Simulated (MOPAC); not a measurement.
# PM6-DH+ run of SnSe (SMILES [Se][Sn])

Aim: the adiabatic ionisation energy of SnSe at PM6-DH+, from 2 runs. 

Program for the calculation: MOPAC 23.2.5.

6 further runs of the same task are left out: 6 set aside as unsound or not needed.

### Step 1. The molecule

SnSe: 2 atoms, total charge 0, spin state singlet. SMILES: `[Se][Sn]`. All atoms were displaced at random from a relaxed shape. The run starts from this shape.

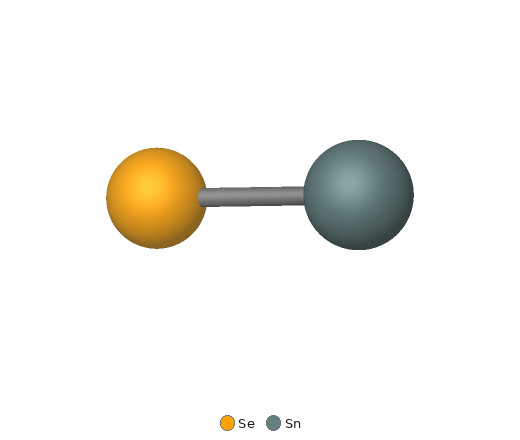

The structure, seen from a chosen angle (selenium orange, tin teal).

### Step 2. A geometry optimisation at PM6-DH+

sesn.mop

```
PM6-DH+ GNORM=0.01 DISP PRECISE CYCLES=300 MULLIK AUX(PRECISION=6) THREADS=1
SnSe, PM6-DH+
[Se][Sn]
Se     0.002222    -0.016104     0.018540
Sn    -0.013076    -0.002528     2.349842
```

On the command line:

```sh
$ mopac sesn.mop
```

sesn.out:

```text
MOPAC v23.2.5
PM6-DH+ CALCULATION RESULTS

 *  PM6-DH+    - CORRECT DISPERSION AND HYDROGEN BOND TERMS USING PM6-DH+
 *  PRECISE    - TIGHTER CRITERIA TO BE USED
 *  THREADS=1  - MULTI-THREADING NOT USED
 *  CYCLES=    - DO A MAXIMUM OF 300 STEPS
 *  GNORM      - EXIT WHEN GRADIENT NORM DROPS BELOW 0.010
 *  AUX        - OUTPUT AUXILIARY INFORMATION
 *  DISP       - PRINT DISPERSION AND HYDROGEN BOND ENERGIES
 *  MULLIK     - THE MULLIKEN ANALYSIS TO BE PERFORMED
PM6-DH+ GNORM=0.01 DISP PRECISE CYCLES=300 MULLIK AUX(PRECISION=6) THREADS=1
 SnSe, PM6-DH+
 [Se][Sn]
   ATOM   CHEMICAL          X               Y               Z
  NUMBER   SYMBOL      (ANGSTROMS)     (ANGSTROMS)     (ANGSTROMS)

     1      Se          0.00222200  *  -0.01610400  *   0.01854000  *
     2      Sn         -0.01307600  *  -0.00252800  *   2.34984200  *

          CARTESIAN COORDINATES

    NO.       ATOM           X           Y           Z

     1        Se          0.0022     -0.0161      0.0185
     2        Sn         -0.0131     -0.0025      2.3498

 "Third-Generation Hydrogen-Bonding Corrections for Semiempirical QM Methods and Force Fields"

           Empirical Formula: Se Sn  =     2 atoms

      MOLECULAR POINT GROUP   :   C*v

      RHF CALCULATION, NO. OF DOUBLY OCCUPIED LEVELS = 5

          Geometry optimization using EF

          *********************************************
          *                                           *
          *                 WARNING                   *
          *                                           *
          *********************************************

          Dispersion parameters missing for Selenium
          Dispersion parameters missing for Tin

          *********************************************
          *                                           *
          *              END OF WARNING               *
          *                                           *
          *********************************************

          DIAGONAL MATRIX USED AS START HESSIAN

 CYCLE:     1 TIME:   0.008 TIME LEFT:  2.00D  GRAD.:     1.497 HEAT:  27.45553
 CYCLE:     2 TIME:   0.000 TIME LEFT:  2.00D  GRAD.:     2.572 HEAT:  27.45757
 CYCLE:     3 TIME:   0.000 TIME LEFT:  2.00D  GRAD.:     0.017 HEAT:  27.45450
 CYCLE:     4 TIME:   0.008 TIME LEFT:  2.00D  GRAD.:     0.008 HEAT:  27.45450

     GRADIENT =  0.00787 IS LESS THAN CUTOFF =  0.01000

 -------------------------------------------------------------------------------
 PM6-DH+ GNORM=0.01 DISP PRECISE CYCLES=300 MULLIK AUX(PRECISION=6) THREADS=1
 SnSe, PM6-DH+
 [Se][Sn]

     GEOMETRY OPTIMISED USING EIGENVECTOR FOLLOWING (EF).
     SCF FIELD WAS ACHIEVED

                              PM6-DH+ CALCULATION

          FINAL HEAT OF FORMATION =         27.45450 KCAL/MOL =     114.86963 KJ/MOL

          TOTAL ENERGY            =      -4955.91465 KCAL/MOL = ELECTRONIC ENERGY + CORE-CORE REPULSION
          ENERGY OF ATOMS         =       4983.36915 KCAL/MOL
                              SUM =         27.45450 KCAL/MOL
          DISPERSION ENERGY       =          0.00000 KCAL/MOL
                              SUM =         27.45450 KCAL/MOL = FINAL HEAT OF FORMATION

          TOTAL ENERGY            =       -214.90880 EV
          ELECTRONIC ENERGY       =       -327.43146 EV
          CORE-CORE REPULSION     =        112.52266 EV
          COSMO AREA              =        105.95 SQUARE ANGSTROMS
          COSMO VOLUME            =         96.82 CUBIC ANGSTROMS

          GRADIENT NORM           =          0.00787          =       0.00556 PER ATOM
          IONIZATION POTENTIAL    =          9.071155 EV
          HOMO LUMO ENERGIES (EV) =         -9.071 -1.600
          NO. OF FILLED LEVELS    =          5
          MOLECULAR WEIGHT        =        197.6500         POINT GROUP:  C*v

          MOLECULAR DIMENSIONS (Angstroms)

            Atom       Atom       Distance
           Sn     2   Se     1     2.33332
           Sn     2   Se     1     0.00000
           Se     1   Sn     2     0.00000

          SCF CALCULATIONS        =          6

          WALL-CLOCK TIME         =      0.023 SECONDS
          COMPUTATION TIME        =      0.014 SECONDS

   ATOM   CHEMICAL          X               Y               Z
  NUMBER   SYMBOL      (ANGSTROMS)     (ANGSTROMS)     (ANGSTROMS)

     1      Se          0.00222409  *  -0.01610719  *   0.01757787  *
     2      Sn         -0.01307809  *  -0.00252481  *   2.35080413  *

                             CARTESIAN COORDINATES

   1   Se        0.002224094    -0.016107188     0.017577869
   2   Sn       -0.013078094    -0.002524812     2.350804131

           Empirical Formula: Se Sn  =     2 atoms

      MOLECULAR POINT GROUP   :   C*v

                  EIGENVALUES
 -23.64929 -14.87730  -9.44564  -9.07116  -9.07116  -1.59989  -1.59989   0.21624

              NET ATOMIC CHARGES AND DIPOLE CONTRIBUTIONS

  ATOM NO.   TYPE          CHARGE      No. of ELECS.   s-Pop       p-Pop
    1         Se          -0.382021        6.3820     1.99859     4.38343
    2         Sn           0.382021        3.6180     1.89594     1.72204
 DIPOLE           X         Y         Z       TOTAL
 POINT-CHG.    -0.028     0.025     4.281     4.281
 HYBRID         0.014    -0.012    -2.096     2.096
 SUM           -0.014     0.013     2.186     2.186

          ATOMIC ORBITAL ELECTRON POPULATIONS

     Atom    s        px        py        pz
    1 Se   1.99859   1.63240   1.63241   1.11862
    2 Sn   1.89594   0.36760   0.36759   0.98684

           MULLIKEN POPULATION ANALYSIS

        MULLIKEN POPULATIONS AND CHARGES

      NO.  ATOM   POPULATION      CHARGE
        1   Se     6.457406     -0.457406
        2   Sn     3.542594      0.457406

 *                    *
 * JOB ENDED NORMALLY *
 *                    *

 TOTAL JOB TIME:             0.03 SECONDS

 == MOPAC DONE ==
```

It took 0.04 s on 1 thread of Arm Neoverse N1, shared host.

The path in brief:

```csv
step,energy from the first frame kept (eV),largest force (eV/Å)
0,0.0000,0.0459
1,0.0001,0.0789
2,0.0000,0.0005
3,0.0000,0.0002
```

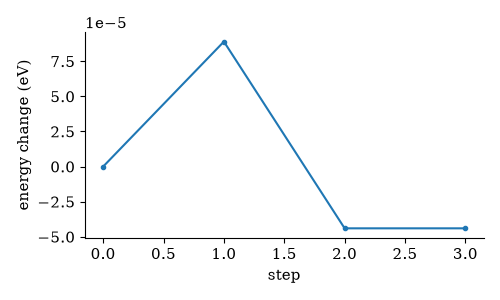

Energy along the run.

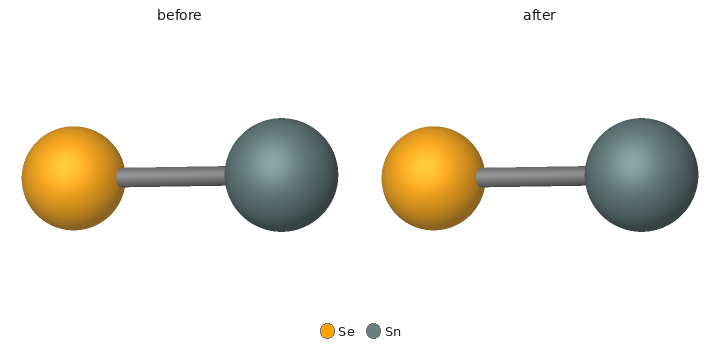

Before and after, at one scale.

After the run. Bond lengths: Se1–Sn2 2.333 Å.

### Step 3. The doublet cation: a geometry optimisation at PM6-DH+

mol.mop

```
PM6-DH+ DISP GNORM=0.05 CHARGE=1 DOUBLET CYCLES=300 AUX(PRECISION=9) THREADS=1
SeSn

Se 0.002224 1 -0.016107 1 0.017578 1
Sn -0.013078 1 -0.002525 1 2.350804 1
```

On the command line:

```sh
$ mopac mol.mop
```

mol.out:

```text
MOPAC v23.2.5
PM6-DH+ CALCULATION RESULTS

 *  PM6-DH+    - CORRECT DISPERSION AND HYDROGEN BOND TERMS USING PM6-DH+
 *  DOUBLET    - SPIN STATE DEFINED AS A DOUBLET
 *
 *
 *
 *                 CHARGE ON SYSTEM = +1
 *
 *
 *
 *  THREADS=1  - MULTI-THREADING NOT USED
 *  CYCLES=    - DO A MAXIMUM OF 300 STEPS
 *  GNORM      - EXIT WHEN GRADIENT NORM DROPS BELOW 0.050
 *  AUX        - OUTPUT AUXILIARY INFORMATION
 *  DISP       - PRINT DISPERSION AND HYDROGEN BOND ENERGIES
PM6-DH+ DISP GNORM=0.05 CHARGE=1 DOUBLET CYCLES=300 AUX(PRECISION=9) THREADS=1
 SeSn

   ATOM   CHEMICAL          X               Y               Z
  NUMBER   SYMBOL      (ANGSTROMS)     (ANGSTROMS)     (ANGSTROMS)

     1      Se          0.00222400  *  -0.01610700  *   0.01757800  *
     2      Sn         -0.01307800  *  -0.00252500  *   2.35080400  *

          CARTESIAN COORDINATES

    NO.       ATOM           X           Y           Z

     1        Se          0.0022     -0.0161      0.0176
     2        Sn         -0.0131     -0.0025      2.3508

 "Third-Generation Hydrogen-Bonding Corrections for Semiempirical QM Methods and Force Fields"

           Empirical Formula: Se Sn  =     2 atoms

      MOLECULAR POINT GROUP   :   C*v

 DOUBLET STATE CALCULATION

          UHF CALCULATION, NO. OF ALPHA ELECTRONS =    5
                           NO. OF BETA  ELECTRONS =    4

          Geometry optimization using EF

          *********************************************
          *                                           *
          *                 WARNING                   *
          *                                           *
          *********************************************

          Dispersion parameters missing for Selenium
          Dispersion parameters missing for Tin

          *********************************************
          *                                           *
          *              END OF WARNING               *
          *                                           *
          *********************************************

          DIAGONAL MATRIX USED AS START HESSIAN

 CYCLE:     1 TIME:   0.008 TIME LEFT:  2.00D  GRAD.:   107.162 HEAT:  228.9217
 CYCLE:     2 TIME:   0.008 TIME LEFT:  2.00D  GRAD.:    58.876 HEAT:  226.3849
 CYCLE:     3 TIME:   0.000 TIME LEFT:  2.00D  GRAD.:    15.566 HEAT:  223.6624
 CYCLE:     4 TIME:   0.000 TIME LEFT:  2.00D  GRAD.:     3.995 HEAT:  223.5097
 CYCLE:     5 TIME:   0.000 TIME LEFT:  2.00D  GRAD.:     0.159 HEAT:  223.4995
 CYCLE:     6 TIME:   0.008 TIME LEFT:  2.00D  GRAD.:     0.014 HEAT:  223.4994

     GRADIENT =  0.01433 IS LESS THAN CUTOFF =  0.05000

 -------------------------------------------------------------------------------
 PM6-DH+ DISP GNORM=0.05 CHARGE=1 DOUBLET CYCLES=300 AUX(PRECISION=9) THREADS=1
 SeSn

     GEOMETRY OPTIMISED USING EIGENVECTOR FOLLOWING (EF).
     SCF FIELD WAS ACHIEVED

                              PM6-DH+ CALCULATION

          FINAL HEAT OF FORMATION =        223.49937 KCAL/MOL =     935.12135 KJ/MOL

          TOTAL ENERGY            =      -4759.86978 KCAL/MOL = ELECTRONIC ENERGY + CORE-CORE REPULSION
          ENERGY OF ATOMS         =       4983.36915 KCAL/MOL
                              SUM =        223.49937 KCAL/MOL
          DISPERSION ENERGY       =          0.00000 KCAL/MOL
                              SUM =        223.49937 KCAL/MOL = FINAL HEAT OF FORMATION

          TOTAL ENERGY            =       -206.40749 EV
          ELECTRONIC ENERGY       =       -313.79833 EV
          CORE-CORE REPULSION     =        107.39084 EV
          COSMO AREA              =        108.47 SQUARE ANGSTROMS
          COSMO VOLUME            =         99.27 CUBIC ANGSTROMS

          GRADIENT NORM           =          0.01433          =       0.01013 PER ATOM
          IONIZATION POTENTIAL    =         13.474028 EV
          ALPHA SOMO LUMO (EV)    =        -14.265 -6.809
          BETA  SOMO LUMO (EV)    =        -13.474 -8.126
          NO. OF ALPHA ELECTRONS  =          5
          NO. OF BETA  ELECTRONS  =          4
          MOLECULAR WEIGHT        =        197.6500         POINT GROUP:  C*v

          MOLECULAR DIMENSIONS (Angstroms)

            Atom       Atom       Distance
           Sn     2   Se     1     2.48690
           Sn     2   Se     1     0.00000
           Se     1   Sn     2     0.00000

          SCF CALCULATIONS        =          7

          WALL-CLOCK TIME         =      0.023 SECONDS
          COMPUTATION TIME        =      0.015 SECONDS

   ATOM   CHEMICAL          X               Y               Z
  NUMBER   SYMBOL      (ANGSTROMS)     (ANGSTROMS)     (ANGSTROMS)

     1      Se          0.00243701  *  -0.01640628  *  -0.05921245  *
     2      Sn         -0.01329101  *  -0.00222572  *   2.42759445  *

                             CARTESIAN COORDINATES

   1   Se        0.002437011    -0.016406277    -0.059212446
   2   Sn       -0.013291011    -0.002225723     2.427594446

           Empirical Formula: Se Sn  =     2 atoms

      MOLECULAR POINT GROUP   :   C*v

          ALPHA EIGENVALUES
 -28.08944 -19.20770 -15.43880 -14.34660 -14.26461  -6.80890  -6.63764  -5.32708

           BETA EIGENVALUES
 -24.71590 -18.81319 -14.05070 -13.47403  -8.12586  -6.71881  -6.09907  -5.04940

              NET ATOMIC CHARGES AND DIPOLE CONTRIBUTIONS

  ATOM NO.   TYPE          CHARGE      No. of ELECS.   s-Pop       p-Pop
    1         Se           0.090512        5.9095     1.99969     3.90980
    2         Sn           0.909488        3.0905     1.93139     1.15912
 DIPOLE           X         Y         Z       TOTAL
 POINT-CHG.    -0.023     0.021     3.691     3.691
 HYBRID         0.012    -0.011    -1.876     1.876
 SUM           -0.011     0.010     1.815     1.815

          ATOMIC ORBITAL ELECTRON POPULATIONS

     Atom    s        px        py        pz
    1 Se   1.99969   1.75185   0.94939   1.20857
    2 Sn   1.93139   0.24816   0.05065   0.86032

                    (SZ)    =    0.500000
                    (S**2)  =    0.778706

          ATOMIC ORBITAL SPIN POPULATIONS

    Atom   Total    s     px     py     pz
         Atomic
    1 Se  1.1325 -0.000  0.084  0.949  0.099
    2 Sn -0.1325  0.010 -0.084  0.051 -0.109

 *                    *
 * JOB ENDED NORMALLY *
 *                    *

 TOTAL JOB TIME:             0.03 SECONDS

 == MOPAC DONE ==
```

It took 0.04 s on 1 thread of Arm Neoverse N1, shared host.

Steps, from the record of the run:

```csv
step,energy from the first frame kept (eV),largest force (eV/Å)
0,0.0000,3.2859
1,-0.1100,1.8053
2,-0.2281,0.4773
3,-0.2347,0.1225
4,-0.2351,0.0049
5,-0.2351,0.0004
```

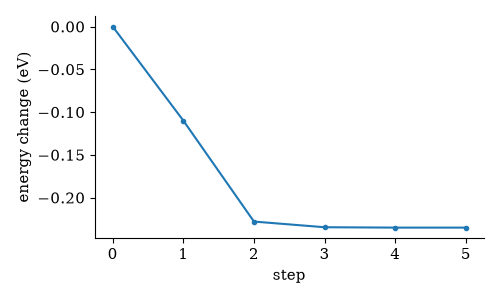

Energy along the run.

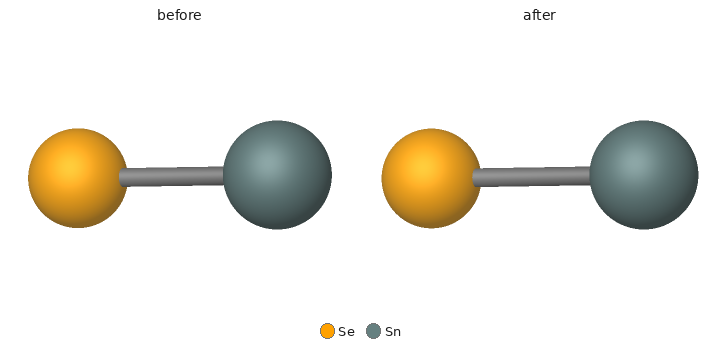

Before and after, at one scale.

After the run. Bond lengths: Se1–Sn2 2.487 Å.

### Step 4. Summary of results

Level: PM6-DH+.

| quantity | value |
| --- | --- |
| run 1, PM6-DH+: total energy at the end | -7.89775 Eh |
| run 1, PM6-DH+: dipole moment | 2.19 D |
| run 1, PM6-DH+: HOMO energy | -9.07 eV |
| run 1, PM6-DH+: LUMO energy | -1.60 eV |
| run 1, PM6-DH+: HOMO–LUMO gap | 7.47 eV |
| run 1, PM6-DH+: bond length | 2.333 Å |
| run 1, PM6-DH+: heat of formation | 27.5 kcal/mol |
| doublet cation: total energy at the end | -7.58534 Eh |
| doublet cation: HOMO energy (over α and β) | -13.47 eV |
| doublet cation: LUMO energy (over α and β) | -8.13 eV |
| doublet cation: bond length | 2.487 Å |
| doublet cation: heat of formation | 223.5 kcal/mol |
| doublet cation: ⟨S²⟩ | 0.779 |
| adiabatic ionisation energy (to the doublet cation, no zero-point term) | 8.501 eV |

**Reading.** The adiabatic ionisation energy (to the doublet cation, no zero-point term) is 8.50 eV (820 kJ/mol). The optimisation (run 1, PM6-DH+) took 3 steps and changed the energy by -0.000 eV. The optimisation (doublet cation) took 5 steps and changed the energy by -0.235 eV.
